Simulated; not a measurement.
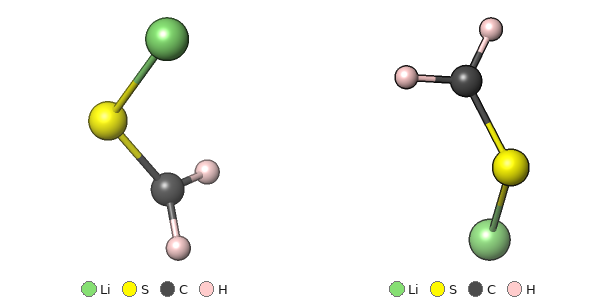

Two views of one molecule.

The species has charge −1 and is a spin singlet. The computed structure is the end point of a PBE0-D4/def2-TZVPD optimisation. No frequency run is at hand to confirm it as a minimum.

Which formula does it have?

CH₂LiS⁻, 5 atoms: 1 carbon, 2 hydrogen, 1 lithium and 1 sulfur.

How many bonds of each kind are drawn?

2 C–H, 1 Li–S, 1 C–S.

Which point group does it belong to?

Cs.

Write the SMILES.

[Li][S][CH2-]

The PBE0-D4/def2-TZVPD relaxation behind this (5 atoms in its input) took 19 s (wall time) on 2 threads of Arm Neoverse V1. The host was shared, so the time is rough. The program was a development build.
